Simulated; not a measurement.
# Rb3NiO2: one candidate structure

Where does Rb3NiO2 go from the start given, ZrCo3B2 type (P6/mmm, No. 191)?

Program: an electronic-structure code. Level of theory: DFT PBE, scalar-relativistic, plane waves, PAW. These are calculated values, not measurements.

2 further runs of the same task are left out: 2 that didn't finish.

**1. The system as given**

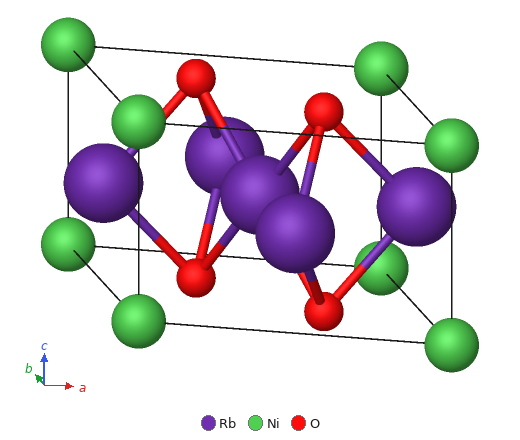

The starting structure, seen slightly off an axis (rubidium purple, nickel green, oxygen red). Atoms on the faces are drawn again on the opposite ones.

As a file:

```cif
data_structure
_symmetry_space_group_name_H-M 'P 1'
_symmetry_Int_Tables_number 1
_cell_length_a 6.5308
_cell_length_b 6.5308
_cell_length_c 4.0866
_cell_angle_alpha 90.000
_cell_angle_beta 90.000
_cell_angle_gamma 120.000
_cell_volume 150.95
loop_
_atom_site_label
_atom_site_type_symbol
_atom_site_fract_x
_atom_site_fract_y
_atom_site_fract_z
_atom_site_occupancy
Rb1 Rb 0.50000 0.00000 0.50000 1
Rb2 Rb 0.50000 0.50000 0.50000 1
Rb3 Rb 0.00000 0.50000 0.50000 1
Ni1 Ni 0.00000 0.00000 0.00000 1
O1 O 0.33333 0.66667 0.00000 1
O2 O 0.66667 0.33333 0.00000 1
```

**2. Probe: one point at the start**

input.yaml

```yaml
crystal:
  lattice:
    - [6.5307994233, 0.0, 0.0]
    - [-3.2653997116, 5.6558382075, 0.0]
    - [0.0, 0.0, 4.0866184182]
  atoms:
    - { symbol: Rb, position: [0.5, 0.0, 0.5] }
    - { symbol: Rb, position: [0.5, 0.5, 0.5] }
    - { symbol: Rb, position: [0.0, 0.5, 0.5] }
    - { symbol: Ni, position: [0.0, 0.0, 0.0], spin: 2.0 }
    - { symbol: O, position: [0.3333333333, 0.6666666667, 0.0] }
    - { symbol: O, position: [0.6666666667, 0.3333333333, 0.0] }
basis:
  ecutwfc: 420
kpoints:
  mp_grid: { grid: [3, 3, 4] }
hamiltonian:
  xc: pbe
scf:
  occupations: { method: gaussian, width: 0.1 }
  lower_state_search: "off"
output:
  forces: true
  stress: true
  eigenvalues: true
  populations: true
magnetization:
  spin_polarized: true
```

Run with:

```console
$ dft run input.yaml --threads 1 --pin off --max-ram 2560MiB --backend cpu --events-out ev --progress --plain --runs-dir out
```

The log of the run, cut to the lines that bear on the results:

```text
[...]
SCF converged after 28 iterations
an eigenvalue changed by more than its tolerance at an iteration that met the thresholds in force, so the SCF went on 2 times, its first undamped step at iteration 26: the last check found none over its tolerance
Magnetization: 2.5000 μB (29.7500 up, 27.2500 down)
Absolute magnetization: 2.6198 μB (∫|ρ↑−ρ↓|, with the PAW one-centre terms)
Spin contamination: 0.0273 ħ² per cell (⟨S²⟩ above its minimum at these occupations)
[...]
  atom   4  Ni    -0.00000000    -0.00000000     0.00000000
  atom   5  O     -0.00000000    -0.00000000     0.00000000
  atom   6  O      0.00000000     0.00000000     0.00000000
[...]
--- Stress (GPa, compression-positive) ---
        4.400330       0.000000       0.000000
        0.000000       4.400330       0.000000
        0.000000       0.000000      -2.285525
  P = ⅓ Tr σ = 2.1717 GPa (21.717 kbar)
--- Band table (eV; the first three rows and the last of 18) ---
[...]
--- Löwdin populations: 6 sites ---
  site symbol       q [e]    m [muB]
     0     Rb      8.2399    -0.0036
     1     Rb      8.2399    -0.0036
     2     Rb      8.2399    -0.0036
     3     Ni     17.9121     1.1953
     4      O      6.9571     0.6914
     5      O      6.9571     0.6914
  spilling = 0.007963 (of n_electrons = 57.000000)
```

Run time: 16 s. Hardware: 1 thread of Arm Neoverse V2, shared host; peak memory 0.43 GiB.

By site:

| atom | moment in the atom's sphere (μB) | Löwdin electrons |
| --- | --- | --- |
| Rb1 | 0.01 | 8.24 |
| Rb2 | 0.01 | 8.24 |
| Rb3 | 0.01 | 8.24 |
| Ni4 | 1.19 | 17.91 |
| O5 | 0.66 | 6.96 |
| O6 | 0.66 | 6.96 |

The Löwdin counts miss 0.45 of the 57 electrons, which the atomic orbitals do not span, so they are no charges.

From the probe: pressure 2.2 GPa, largest force 0.00 eV/Å, gap on this mesh none (metal). The gap decides the next run's mesh: 6×6×10 points.

**3. Full relaxation**

input.yaml

```yaml
crystal:
  lattice:
    - [6.5307994233, 0.0, 0.0]
    - [-3.2653997116, 5.6558382075, 0.0]
    - [0.0, 0.0, 4.0866184182]
  atoms:
    - { symbol: Rb, position: [0.5, 0.0, 0.5] }
    - { symbol: Rb, position: [0.5, 0.5, 0.5] }
    - { symbol: Rb, position: [0.0, 0.5, 0.5] }
    - { symbol: Ni, position: [0.0, 0.0, 0.0], spin: 1.31 }
    - { symbol: O, position: [0.3333333333, 0.6666666667, 0.0], spin: 0.72 }
    - { symbol: O, position: [0.6666666667, 0.3333333333, 0.0], spin: 0.72 }
basis:
  ecutwfc: 420
kpoints:
  mp_grid: { grid: [6, 6, 10] }
hamiltonian:
  xc: pbe
scf:
  occupations: { method: gaussian, width: 0.1 }
output:
  forces: true
  stress: true
  eigenvalues: true
  populations: true
magnetization:
  spin_polarized: true
relax:
  adjacent_minimum: "off"
  f_tol: 0.01
  max_steps: 80
  cell: { stress_tol: 0.05 }
```

Run with:

```console
$ dft run input.yaml --threads 1 --pin off --max-ram 2560MiB --backend cpu --events-out ev --progress --plain --runs-dir out
```

The log of the run:

```text
Warning: RAYON_NUM_THREADS=1 ignored (pool sized by the plan → 1); use --threads N
Engine: dft, aarch64-unknown-linux-gnu
Pseudopotentials: kind: paw
Pseudopotential: Rb, paw, valence charge 9, recommended cutoff 420 eV (normal), Rb.paw
Pseudopotential: Ni, paw, valence charge 18, recommended cutoff 420 eV (normal), Ni.paw
Pseudopotential: O, paw, valence charge 6, recommended cutoff 420 eV (normal), O.paw
Functional definition: PBE
  parameter kappa = 0.804
  parameter beta = 0.06672455060314922
  exchange = pbe_x(kappa = kappa, mu = beta*pi^2/3)
  correlation = pbe_c(beta = beta)
Crystal: 6 atoms, lattice volume = 150.948 Å³
Basis set: ecut = 420 eV, 2917 PW (Γ), exchange–correlation on 90×90×60 points (8 copies of the dense FFT grid, shifted against one another)
Bands: 36, of which v1, the nominal top of the filled ones, is band 29 counted from 1 (28 counted from 0)
Symmetry: 24 space group operations
Space group: P6/mmm (ITA 191), of the structure as read, at distance tolerance 5.3e-5 Å
Magnetic group: BNS 191.233 (UNI 1463), of the structure as read, at distance tolerance 5.3e-5 Å
k-points: 42 of 360
Non-local potential: Rb, projectors of the file, l = 0: 3, l = 1: 2, l = 2: 2
Non-local potential: Ni, projectors of the file, l = 0: 3, l = 1: 2, l = 2: 3, l = 3: 1
Non-local potential: O, projectors of the file, l = 0: 2, l = 1: 2, l = 2: 1
PAW form: soft (Blöchl's): semilocal exchange-correlation on the pseudo side does not see the compensation charge
PAW one-centre angular grid: Rb, 110 points (default); XC on 64 Gauss nodes
PAW one-centre angular grid: Ni, 590 points (default); XC on 64 Gauss nodes
PAW one-centre angular grid: O, 110 points (default); XC on 64 Gauss nodes
Initial density: superposition of atomic densities (chi_scale 0.1, normalization cell, long waves kept (reshape's long-wave potential 0.03 eV rms))
Starting moments: Σ|m| = 2.75 μB on 3 of 6 sites
Initial wavefunctions: pseudopotential atomic-orbital guess
Functional: x = pbe(κ = 0.804, μ = 0.2195149727645171), c = pbe(β = 0.06672455060314922)
SCF iter   1: F=—  HF=-16772.918452 eV  |F-HF|=—  |Δ(HF+E_count)|=         —  Δρ=6.80e-2 (↑4.83e-2 ↓6.80e-2)  dr2=2.00e1  dr2_m=2.32e-1  M=2.994 μB ∫|m|=3.121 μB  β_m=0.30  ethr=3.10e-3  ⟨swp⟩=7.7  Hψ=13487  notcnv=0
Mixer restart at iter 1: flushing history
preconditioner: auto → Kerker (q_TF=auto, 2.320 Å⁻¹)  [metal: Δε(μ)=0.003 eV  Ē_g=9.959 eV  σ=0.100 eV  W_gap=0.02  n_scr=32 (ndim 8)  ℏωp=19.8 eV  f_vac=0.000  D(μ)=9.02/eV (n_scr^D=82)]
spin=Collinear: Kerker preconditioning applied to the charge; magnetization (m = ρ↑ − ρ↓) channel mixes plain (no charge-response kernel on spin).
SCF iter   2: F=—  HF=-16770.782960 eV  |F-HF|=—  |Δ(HF+E_count)|=    2.14e0  Δρ=2.83e-2 (↑1.51e-2 ↓2.83e-2)  dr2=3.47e0  dr2_m=1.19e-1  M=2.971 μB ∫|m|=3.127 μB  β_m=0.37  ethr=3.10e-3  ⟨swp⟩=3.0  Hψ=6932  notcnv=0  defer=127
SCF iter   3: F=—  HF=-16770.080725 eV  |F-HF|=—  |Δ(HF+E_count)|=   7.02e-1  Δρ=1.56e-2 (↑9.73e-3 ↓1.56e-2)  dr2=8.79e-1  dr2_m=4.32e-2  M=2.803 μB ∫|m|=2.933 μB  β_m=0.41  ethr=3.10e-3  ⟨swp⟩=2.2  Hψ=5585  notcnv=0  defer=133
SCF iter   4: F=—  HF=-16770.736286 eV  |F-HF|=—  |Δ(HF+E_count)|=   6.56e-1  Δρ=1.11e-2 (↑5.41e-3 ↓1.11e-2)  dr2=4.05e-1  dr2_m=2.67e-2  M=2.606 μB ∫|m|=2.765 μB  β_m=0.62  ethr=1.54e-3  ⟨swp⟩=2.0  Hψ=4399  notcnv=0  defer=133
SCF iter   5: F=—  HF=-16771.311767 eV  |F-HF|=—  |Δ(HF+E_count)|=   5.75e-1  Δρ=8.40e-3 (↑3.19e-3 ↓8.40e-3)  dr2=3.77e-1  dr2_m=1.49e-2  M=2.483 μB ∫|m|=2.624 μB  β_m=0.81  ethr=7.11e-4  ⟨swp⟩=2.2  Hψ=4992  notcnv=0  defer=137
SCF iter   6: F=—  HF=-16771.410127 eV  |F-HF|=—  |Δ(HF+E_count)|=   9.84e-2  Δρ=2.32e-3 (↑1.99e-3 ↓2.32e-3)  dr2=4.16e-2  dr2_m=2.71e-3  M=2.519 μB ∫|m|=2.620 μB  β_m=0.90  ethr=6.61e-4  ⟨swp⟩=3.0  Hψ=5035  notcnv=0  defer=141
SCF iter   7: F=—  HF=-16771.410871 eV  |F-HF|=—  |Δ(HF+E_count)|=         —  Δρ=6.46e-3 (↑1.01e-3 ↓6.46e-3)  dr2=7.39e-2  dr2_m=1.27e-2  M=2.547 μB ∫|m|=2.643 μB  β_m=0.90  ethr=7.29e-5  ⟨swp⟩=2.3  Hψ=4787  notcnv=0  defer=139
Mixer restart at iter 7: flushing history
SCF iter   8: F=—  HF=-16771.444530 eV  |F-HF|=—  |Δ(HF+E_count)|=   3.37e-2  Δρ=1.06e-2 (↑6.17e-3 ↓1.06e-2)  dr2=2.53e-1  dr2_m=8.12e-3  M=2.537 μB ∫|m|=2.649 μB  β_m=0.60  ethr=7.29e-5  ⟨swp⟩=2.5  Hψ=6195  notcnv=0  defer=141  recentre
SCF iter   9: F=—  HF=-16771.414799 eV  |F-HF|=—  |Δ(HF+E_count)|=   2.97e-2  Δρ=4.05e-3 (↑1.08e-3 ↓4.05e-3)  dr2=3.16e-2  dr2_m=3.97e-3  M=2.532 μB ∫|m|=2.632 μB  β_m=0.57  ethr=7.29e-5  ⟨swp⟩=2.0  Hψ=6325  notcnv=0  defer=138
SCF iter  10: F=—  HF=-16771.412489 eV  |F-HF|=—  |Δ(HF+E_count)|=   2.31e-3  Δρ=4.06e-4 (↑2.58e-4 ↓4.06e-4)  dr2=4.84e-4  dr2_m=7.37e-5  M=2.518 μB ∫|m|=2.624 μB  β_m=0.63  ethr=5.55e-5  ⟨swp⟩=2.0  Hψ=4044  notcnv=0  defer=138
SCF iter  11: F=—  HF=-16771.412652 eV  |F-HF|=—  |Δ(HF+E_count)|=   1.63e-4  Δρ=3.73e-4 (↑1.59e-4 ↓3.73e-4)  dr2=4.86e-4  dr2_m=3.90e-5  M=2.518 μB ∫|m|=2.623 μB  β_m=0.82  ethr=8.49e-7  ⟨swp⟩=1.5  Hψ=3072  notcnv=0  defer=138
SCF iter  12: F=—  HF=-16771.412691 eV  |F-HF|=—  |Δ(HF+E_count)|=   3.86e-5  Δρ=1.56e-4 (↑8.58e-5 ↓1.56e-4)  dr2=7.01e-5  dr2_m=8.71e-6  M=2.521 μB ∫|m|=2.625 μB  β_m=0.91  ethr=8.49e-7  ⟨swp⟩=2.0  Hψ=4344  notcnv=0  defer=137
SCF iter  13: F=—  HF=-16771.412738 eV  |F-HF|=—  |Δ(HF+E_count)|=   4.67e-5  Δρ=1.09e-4 (↑1.91e-5 ↓1.09e-4)  dr2=2.17e-5  dr2_m=3.20e-6  M=2.522 μB ∫|m|=2.625 μB  β_m=0.95  ethr=1.23e-7  ⟨swp⟩=2.2  Hψ=4897  notcnv=0  defer=138
SCF iter  14: F=—  HF=-16771.412739 eV  |F-HF|=—  |Δ(HF+E_count)|=   1.72e-6  Δρ=7.24e-6 (↑5.23e-6 ↓7.24e-6)  dr2=2.19e-7  dr2_m=2.82e-8  M=2.521 μB ∫|m|=2.625 μB  β_m=0.98  ethr=3.80e-8  ⟨swp⟩=2.0  Hψ=3843  notcnv=0  defer=138
SCF iter  15: F=—  HF=-16771.412739 eV  |F-HF|=—  |Δ(HF+E_count)|=   4.55e-9  Δρ=4.05e-6 (↑2.29e-6 ↓4.05e-6)  dr2=3.97e-8  dr2_m=3.25e-9  M=2.522 μB ∫|m|=2.625 μB  β_m=0.99  ethr=3.84e-10  ⟨swp⟩=2.0  Hψ=4871  notcnv=0  defer=138
SCF iter  16: F=—  HF=-16771.412739 eV  |F-HF|=—  |Δ(HF+E_count)|=   2.96e-9  Δρ=3.82e-6 (↑1.51e-6 ↓3.82e-6)  dr2=2.89e-8  dr2_m=2.66e-9  M=2.521 μB ∫|m|=2.625 μB  β_m=0.98  ethr=6.97e-11  ⟨swp⟩=2.0  Hψ=5433  notcnv=0  defer=138
SCF iter  17: F=—  HF=-16771.412739 eV  |F-HF|=—  |Δ(HF+E_count)|=   1.92e-9  Δρ=7.17e-6 (↑3.90e-7 ↓7.17e-6)  dr2=8.71e-8  dr2_m=1.85e-8  M=2.521 μB ∫|m|=2.625 μB  β_m=0.99  ethr=5.07e-11  ⟨swp⟩=9.4  Hψ=12976  notcnv=0
SCF iter  18: F=-16771.412739 eV  HF=-16771.412739 eV  |F-HF|=8.84e-10  |Δ(HF+E_count)|=  7.31e-10  Δρ=1.32e-6 (↑1.55e-7 ↓1.32e-6)  dr2=1.43e-9  dr2_m=5.92e-10  M=2.521 μB ∫|m|=2.625 μB  ethr=5.07e-11  ⟨swp⟩=2.8  Hψ=7182  notcnv=0
SCF 1 converged in 18 iterations: F = -16771.412739 eV  dr2 = 1.43e-9
relax step   1: F+E_penalty+E_count = -16771.41273929 eV  Δ(F+E_penalty+E_count) = +0.000e0 eV  max|allowed force component| = 1.388e-17 eV/Å  Δτ_max = 0.0000 Å  P = +2.261 GPa  Ω = 150.948 Å³  (18 SCF iters, dr2 threshold 1.00e-7 eV, accepted)
[... from here on, the SCF cycles and remarks between the steps are left out ...]
relax step   2: F+E_penalty+E_count = -16771.77603836 eV  Δ(F+E_penalty+E_count) = -3.633e-1 eV  max|allowed force component| = 1.118e-17 eV/Å  Δτ_max = 0.0000 Å  P = +0.958 GPa  Ω = 160.188 Å³  energy of the carried Pulay correction = -8.279e-3 eV  (13 SCF iters, dr2 threshold 6.00e-7 eV, accepted)
relax step   3: F+E_penalty+E_count = -16771.96261772 eV  Δ(F+E_penalty+E_count) = -1.866e-1 eV  max|allowed force component| = 3.469e-18 eV/Å  Δτ_max = 0.0000 Å  P = +0.298 GPa  Ω = 165.216 Å³  energy of the carried Pulay correction = -1.208e-2 eV  (15 SCF iters, dr2 threshold 6.00e-7 eV, accepted)
relax step   4: F+E_penalty+E_count = -16771.98908533 eV  Δ(F+E_penalty+E_count) = -2.647e-2 eV  max|allowed force component| = 1.041e-17 eV/Å  Δτ_max = 0.0000 Å  P = +0.005 GPa  Ω = 166.887 Å³  energy of the carried Pulay correction = -1.309e-2 eV  (14 SCF iters, dr2 threshold 6.00e-7 eV, accepted)
relax step   5: F+E_penalty+E_count = -16772.10263441 eV  Δ(F+E_penalty+E_count) = -1.135e-1 eV  max|allowed force component| = 1.156e-17 eV/Å  Δτ_max = 0.0000 Å  P = +0.867 GPa  Ω = 166.887 Å³  stress off target by 1.29e0 GPa  SCF on the basis re-selected at this cell (its energy is not comparable with the rows above)  (19 SCF iters)
relax step   6: F+E_penalty+E_count = -16772.15441887 eV  Δ(F+E_penalty+E_count) = -5.178e-2 eV  max|allowed force component| = 3.277e-18 eV/Å  Δτ_max = 0.0000 Å  P = +0.437 GPa  Ω = 172.533 Å³  energy of the carried Pulay correction = -6.558e-3 eV  (12 SCF iters, dr2 threshold 6.00e-7 eV, accepted)
relax step   7: F+E_penalty+E_count = -16772.15436570 eV  Δ(F+E_penalty+E_count) = +5.317e-5 eV  max|allowed force component| = 2.698e-18 eV/Å  Δτ_max = 0.0000 Å  P = -0.151 GPa  Ω = 179.161 Å³  energy of the carried Pulay correction = -1.694e-2 eV  (13 SCF iters, dr2 threshold 6.00e-7 eV, accepted)
relax step   8: F+E_penalty+E_count = -16772.17173156 eV  Δ(F+E_penalty+E_count) = -1.737e-2 eV  max|allowed force component| = 1.060e-18 eV/Å  Δτ_max = 0.0000 Å  P = +0.007 GPa  Ω = 177.494 Å³  energy of the carried Pulay correction = -1.377e-2 eV  (10 SCF iters, dr2 threshold 6.00e-7 eV, accepted)
relax step   9: F+E_penalty+E_count = -16772.17255636 eV  Δ(F+E_penalty+E_count) = -8.248e-4 eV  max|allowed force component| = 7.324e-18 eV/Å  Δτ_max = 0.0000 Å  P = +0.012 GPa  Ω = 177.563 Å³  energy of the carried Pulay correction = -1.401e-2 eV  (11 SCF iters, dr2 threshold 7.39e-8 eV, accepted)
relax step  10: F+E_penalty+E_count = -16772.19992630 eV  Δ(F+E_penalty+E_count) = -2.737e-2 eV  max|allowed force component| = 6.746e-18 eV/Å  Δτ_max = 0.0000 Å  P = +0.131 GPa  Ω = 177.563 Å³  stress off target by 2.24e-1 GPa  SCF on the basis re-selected at this cell (its energy is not comparable with the rows above)  (15 SCF iters)
relax step  11: F+E_penalty+E_count = -16772.20040256 eV  Δ(F+E_penalty+E_count) = -4.763e-4 eV  max|allowed force component| = 4.626e-18 eV/Å  Δτ_max = 0.0000 Å  P = +0.024 GPa  Ω = 178.818 Å³  energy of the carried Pulay correction = -1.366e-3 eV  (9 SCF iters, dr2 threshold 1.26e-7 eV, accepted)
relax step  12: F+E_penalty+E_count = -16772.20187221 eV  Δ(F+E_penalty+E_count) = -1.470e-3 eV  max|allowed force component| = 6.361e-18 eV/Å  Δτ_max = 0.0000 Å  P = +0.027 GPa  Ω = 178.818 Å³  stress off target by 4.68e-2 GPa  SCF on the basis re-selected at this cell (its energy is not comparable with the rows above)  (13 SCF iters)
basis re-selected at this cell: Δ(F+E_penalty+E_count) = -1.470e-3 eV, ΔP = +0.004 GPa vs the last step (what re-selecting the basis moved, of the pressure what is left beyond the Pulay correction that the steps carried, after the strain that the cell walked since its last selection, with what the two solves' SCF thresholds leave and, on support functions, any second-order correction that the steps lacked; it is no measure of the basis error at this ecutwfc). This SCF's stress stands 4.68e-2 GPa from its target on what of the cell is left free (relax.cell.stress_tol is 5.00e-2 GPa) and its largest allowed force component is 6.36e-18 eV/Å (relax.f_tol is 1.00e-2 eV/Å): within both
SCF converged after 13 iterations
Magnetization: 2.4029 μB (29.7014 up, 27.2986 down)
Absolute magnetization: 2.5854 μB (∫|ρ↑−ρ↓|, with the PAW one-centre terms)
Spin contamination: 0.0328 ħ² per cell (⟨S²⟩ above its minimum at these occupations)
Per-site moments (μB) at R_I (Å): [(0.007310062979986374, 1.1638246864735398), (0.007310062979985531, 1.16382468647354), (0.007310062979985579, 1.16382468647354), (1.0598943049127474, 1.4188279585617307), (0.6781566810878481, 1.1638246864735398), (0.678156681087848, 1.16382468647354)]
Free energy (F): -16772.201872 eV
Harris-Foulkes:  -16772.201872 eV  (|F-HF|=1.46e-11)
Internal energy: -16772.141370 eV  (E = F + TS)
E sigma→0 (E₀):  -16772.171621 eV
Entropy (-TS):   -0.060502 eV (-10.084 meV/atom)
Fermi energy:    3.608367 eV
--- Per-component energies (eV) ---
  E_band       = -787.436702
  E_kinetic    = 1204.629982
  E_local      = -7978.555721  (includes V_loc(G=0)·N_el)
  E_nonlocal   = 1267.787319
  E_hartree    = 3073.842327
  E_xc         = -619.299906
  E_vxc        = -701.400659  (∫ρ·V_xc dr)
  E_paw        = -9810.387604  (= ΣΔE_a)
  E_vpaw       = -727.587149  (= ΣTr[D̂ρ^β])
  E_aug_tail   = 0.005148  (compensation charges beyond the density's cutoff)
  E_ewald      = -3910.162916
  E_smearing   = -0.060502  (= −TS)
  E_closure    = -0.000000  (closes the sum)
  Σ components = -16772.201872   (vs F -16772.201872, Δ=0.00e0)
--- Forces (eV/Å), atoms counted from 1 ---
  atom   1  Rb    -0.00000000     0.00000000     0.00000000
  atom   2  Rb    -0.00000000    -0.00000000     0.00000000
  atom   3  Rb    -0.00000000     0.00000000     0.00000000
  atom   4  Ni     0.00000000    -0.00000000     0.00000000
  atom   5  O     -0.00000000    -0.00000000     0.00000000
  atom   6  O      0.00000000     0.00000000    -0.00000000
  max |Σ_I F_I| component: 7.26e-29 eV/Å
--- Stress (GPa, compression-positive) ---
        0.046819      -0.000000       0.000000
       -0.000000       0.046819       0.000000
        0.000000       0.000000      -0.011844
  P = ⅓ Tr σ = 0.0273 GPa (0.273 kbar)
--- Band table (eV; the first three rows and the last of 84) ---
  k-point 0 ↑: bands = ["-99.1708", "-60.0556", "-59.3629", "-59.3629", "-22.2660", "-22.1908", "-22.1908", "-12.4645", "-12.2073", "-6.7027", "-6.7027", "-6.3252", "-6.0801", "-6.0375", "-6.0375", "-5.7639", "-5.6504", "-5.6504", "1.2806", "1.8290", "1.9904", "2.1660", "2.1660", "2.3225", "2.5689", "2.5689", "2.6612", "2.6612", "2.9444", "2.9444", "6.3872", "6.3872", "8.1231", "8.5523", "8.5523", "9.3379"]
[... 3 lines left out ...]
--- Relaxed structure (9 steps of the walk, 9 accepted, 3 SCFs on fresh bases) ---
  F+E_penalty+E_count = -16772.20187221 eV   max|allowed force component| = 6.361e-18 eV/Å   (the final SCF, on the basis selected at the relaxed cell)
  cell:  # Å, volume = 178.8181 Å³
    - [7.747962407920387, -3.4247326810747673e-11, 0.0]
    - [-3.873981203930534, 6.709932272843028, 0.0]
    - [0.0, 0.0, 3.43958292984662]
  atoms:
    - { symbol: Rb, position: [0.5, 0.0, 0.5000000000000001] }
    - { symbol: Rb, position: [0.5, 0.5, 0.5000000000000001] }
    - { symbol: Rb, position: [5.551115123125783e-17, 0.5000000000000001, 0.5000000000000001] }
    - { symbol: Ni, position: [-8.988470234562829e-35, -9.048036809378145e-35, 0.0] }
    - { symbol: O, position: [0.3333333333333333, 0.6666666666666667, 0.0] }
    - { symbol: O, position: [0.6666666666666667, 0.3333333333333334, 0.0] }
--- Löwdin populations: 6 sites ---
  site symbol       q [e]    m [muB]
     0     Rb      8.2202    -0.0112
     1     Rb      8.2202    -0.0112
     2     Rb      8.2202    -0.0112
     3     Ni     18.0252     1.0613
     4      O      6.9489     0.7145
     5      O      6.9489     0.7145
  spilling = 0.007304 (of n_electrons = 57.000000)
```

Wall time 9.4 min (1 thread of Arm Neoverse V2, shared host); peak memory 0.7 GiB.

The steps of the relaxation:

```csv
step,energy from step 1 (eV/cell),largest force component (eV/Å),pressure (GPa),volume (Å³)
1,0.0000,0.0000,2.26,150.95
2,-0.3633,0.0000,0.96,160.19
3,-0.5499,0.0000,0.30,165.22
4,-0.5763,0.0000,0.00,166.89
5,-0.6899,0.0000,0.87,166.89
6,-0.7417,0.0000,0.44,172.53
7,-0.7416,0.0000,-0.15,179.16
8,-0.7590,0.0000,0.01,177.49
9,-0.7598,0.0000,0.01,177.56
10,-0.7872,0.0000,0.13,177.56
11,-0.7877,0.0000,0.02,178.82
12,-0.7891,0.0000,0.03,178.82
```

Step 1 is the start. Steps 5, 10, 12 each repeat the geometry before them on a plane-wave basis chosen anew, so the energy can jump there without any move.

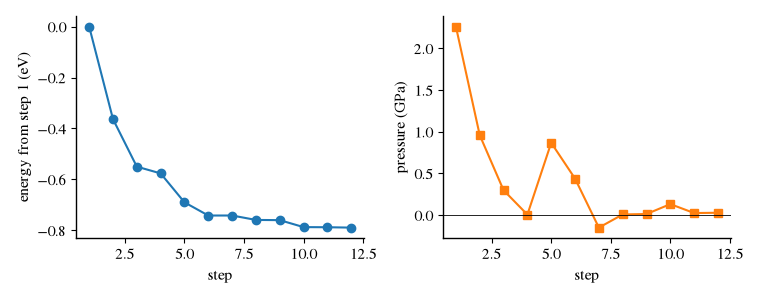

Energy and pressure along the relaxation.

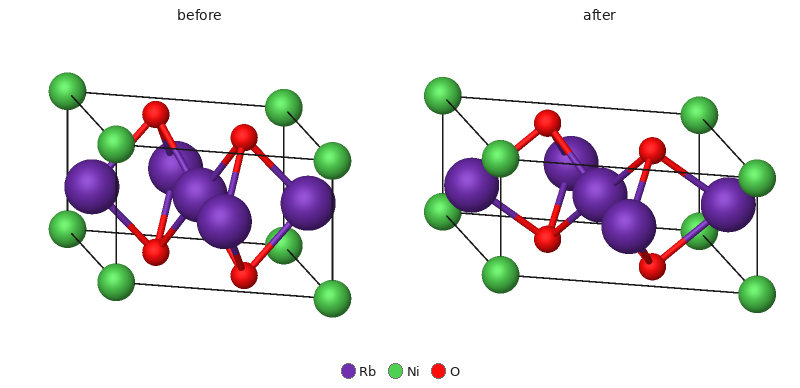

Before and after, at one scale.

|  | before | after | change |
| --- | --- | --- | --- |
| a (Å) | 6.531 | 7.748 | +18.6 % |
| b (Å) | 6.531 | 7.748 | +18.6 % |
| c (Å) | 4.087 | 3.440 | -15.8 % |
| volume (Å³/atom) | 25.16 | 29.80 | +18.5 % |
| shortest distance (Å) | 2.780 | 2.821 | +1.5 % |
| space group (0.01 Å) | P6/mmm | P6/mmm | same |

Forces and stress were held to the start's 24 operations: a distortion of lower symmetry was not tested.

By site:

| atom | moment in the atom's sphere (μB) | Löwdin electrons |
| --- | --- | --- |
| Rb1 | 0.01 | 8.22 |
| Rb2 | 0.01 | 8.22 |
| Rb3 | 0.01 | 8.22 |
| Ni4 | 1.06 | 18.03 |
| O5 | 0.68 | 6.95 |
| O6 | 0.68 | 6.95 |

The Löwdin counts miss 0.42 of the 57 electrons, which the atomic orbitals do not span, so they are no charges.

(Continued in part 2 of 2.)
